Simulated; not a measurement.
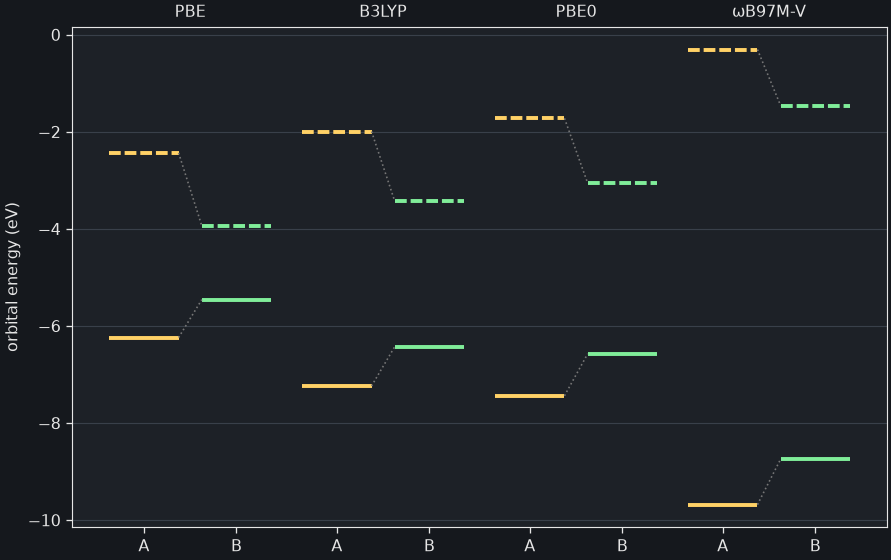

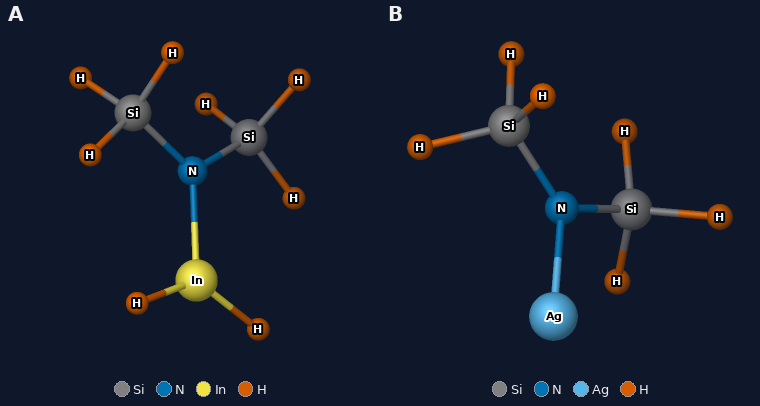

One change: A, InSi₂NH₈ (SMILES [SiH3][N]([SiH3])[InH2]), becomes B, AgSi₂NH₆ (SMILES [SiH3][N]([SiH3])[Ag]). InH₂ on N is replaced by Ag. HOMO (solid) and LUMO (dashed) computed in def2-TZVPP at PBE0-D4/def2-TZVP geometries, both minima by their frequencies, gas phase.

Question: What does the change do to HOMO and LUMO?

Answer: PBE: the HOMO rises by 0.78 eV, the LUMO falls by 1.50 eV, and the separation goes from 3.80 to 1.52 eV. B3LYP: the HOMO rises by 0.81 eV, the LUMO falls by 1.43 eV, and the separation goes from 5.24 to 3.00 eV. PBE0: the HOMO rises by 0.86 eV, the LUMO falls by 1.33 eV, and the separation goes from 5.72 to 3.52 eV. ωB97M-V: the HOMO rises by 0.94 eV, the LUMO falls by 1.15 eV, and the separation goes from 9.38 to 7.28 eV.

Question: Do the functionals agree on the effect?

Answer: They agree on the direction for both levels; the HOMO shift lies between 0.78 and 0.94 eV and the LUMO shift between −1.50 and −1.15 eV, while the separations themselves differ by up to 5.8 eV between functionals.

Note: core potentials past krypton; spin-orbit coupling is left out, and with In it can shift these values.
